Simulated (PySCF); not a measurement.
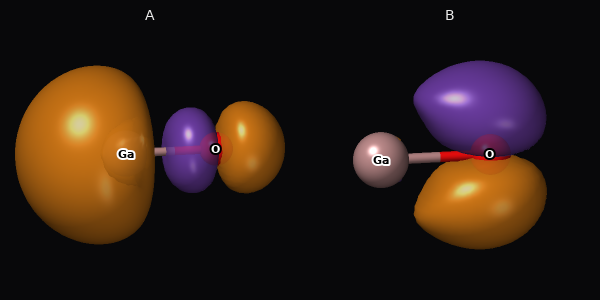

GaO (doublet). Two frontier α-spin orbitals, each drawn at the value that holds 80 % of its norm (orange and purple are the two phases), in no order; of a degenerate pair one member is drawn.

The calculation used PBE0/aug-pcseg-1, non-relativistic, at a bond length of 1.730 Å (PySCF).

Label each orbital by symmetry, say whether it is occupied, and order them by energy.

Orbital B: π, occupied in this spin, −8.39 eV; mainly on O (90 %).
Orbital A: σ, occupied in this spin, −8.26 eV; mainly on Ga (80 %).
